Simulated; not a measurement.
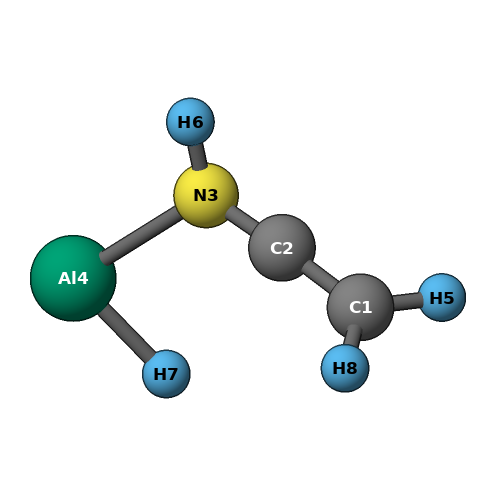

The questions are on Mulliken charges. Computed geometry: PBE0-D4/def2-TZVP optimisation. No frequency run is at hand to confirm it as a minimum. Properties computed with RKS PBE0-D4/def2-TZVP.

### Which atom carries the highest charge (most positive or least negative)?

H6 (0.27 e).

### And the lowest?

N3 (−0.29 e).

Give the Mulliken charges atom by atom.

| atom | value (e) |
| --- | --- |
| C1 | −0.27 |
| C2 | 0.14 |
| N3 | −0.29 |
| Al4 | −0.03 |
| H5 | 0.18 |
| H6 | 0.27 |
| H7 | −0.17 |
| H8 | 0.18 |

Mulliken values depend strongly on the basis set and can even reverse the polarity of a bond.

Time and hardware: the PBE0-D4/def2-TZVP run behind this (8 atoms in its input) took 45 s of wall time on 2 threads of Arm Neoverse V2. The host was shared, and the program was a development build.
